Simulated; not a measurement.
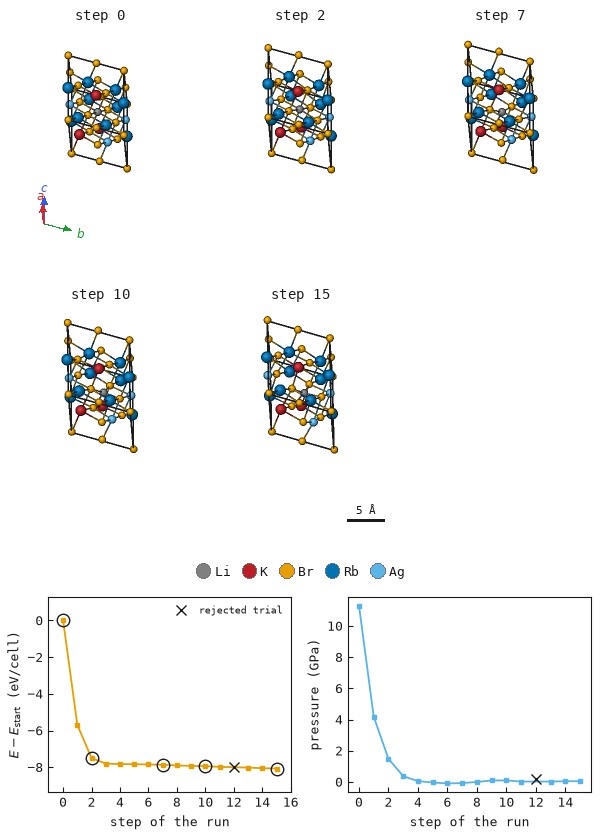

Frames of a relaxation of solid K₂Rb₇LiAg₂Br₁₂ (a generated structure, set up in P1) (coarse preliminary run), marked on the history of the run. The picture is a ball-and-stick view of the cell of the calculation (origin shifted), seen from a free direction.

Case: elements placed on the rock salt lattice with unlike neighbours.

All numbers below come from DFT PBE, scalar-relativistic, plane waves, PAW. Settings: plane-wave cutoff 420 eV; k-point mesh 2 × 2 × 2; occupations gaussian; smearing width 0.1 eV; mesh shifted by (0.5, 0.5, 0.5); no spin polarisation; cell and atoms relaxed; force threshold 0.04 eV/Å; at most 50 steps.

What happens along the run?

The run was cut off at its time limit before the relaxation converged, so the last structure is only a point on the way. The Li atom moves most relative to the cell: 1.18 Å along [−1 1 −1]. Largest moves by element: Li 1.18 Å, Br 0.74 Å, Ag 0.37 Å, Rb 0.31 Å, K 0.23 Å. The drawn cell changes as follows: a 8.480 → 9.431 Å (+11.2 %), b 8.480 → 9.458 Å (+11.5 %), c 10.386 → 11.597 Å (+11.7 %), α 90.0° → 93.0°, β 90.0° → 87.4°, γ 120.0° → 118.7°; the volume changes by +40.0 %. Near-neighbour distances that change, for instance: Br–Li 2.990 → 4.561 Å, Br–Li 2.941 → 4.438 Å, Br–Rb 3.032 → 3.846 Å, Ag–Br 3.041 → 3.845 Å. Bonds break: Br–Li (2.94 → 4.44 Å), Br–Li (2.99 → 4.56 Å). Among the angles between lasting bonds that change: Br–Li–Br 89.5° → 124.3°, Li–Br–Rb 89.6° → 111.5°, Li–Br–Rb 89.2° → 110.8°. The space group stays P1 (No. 1). After 14 accepted moves (15 points after the start) the energy has fallen by 8.077 eV per cell of the calculation. Largest force component: 1.2 eV/Å at the start, 0.091 eV/Å at the end. The pressure goes from 11.30 to 0.05 GPa. The line search rejected the trial step at point 12 of the run. Cost: 5 min on 4 threads of Arm Neoverse V1, on a shared host, peak memory 1.8 GiB. From step 0 to 2: a Br atom moves most (0.38 Å), volume +24.7 %, energy −7.504 eV per cell of the calculation. From step 2 to 7: the Li atom moves most (0.56 Å), volume +8.9 %, energy −0.365 eV per cell of the calculation. From step 7 to 10: the Li atom moves most (0.41 Å), volume +0.2 %, energy −74.0 meV per cell of the calculation. From step 10 to 15: an Ag atom moves most (0.44 Å), volume +2.8 %, energy −0.134 eV per cell of the calculation.

```csv
step,"E − E(0), meV/atom","largest force component, eV/Å","pressure, GPa","volume, Å³/atom",note
0,0.00,1.1740,11.30,26.949,
1,-237.28,0.5166,4.17,31.003,
2,-312.66,0.1485,1.48,33.616,
3,-325.11,0.0430,0.37,35.349,
4,-326.23,0.0360,0.05,35.997,
5,-326.50,0.0344,-0.03,36.199,
6,-327.08,0.0724,-0.10,36.464,
7,-327.86,0.0981,-0.07,36.622,
8,-329.28,0.1061,0.00,36.728,
9,-330.47,0.1122,0.09,36.752,
10,-330.94,0.0971,0.10,36.691,
11,-332.60,0.0599,0.02,37.057,
12,-332.09,0.8381,0.16,37.535,rejected
13,-334.16,0.0605,0.02,37.282,
14,-335.41,0.0717,0.05,37.468,
15,-336.54,0.0915,0.05,37.734,
```
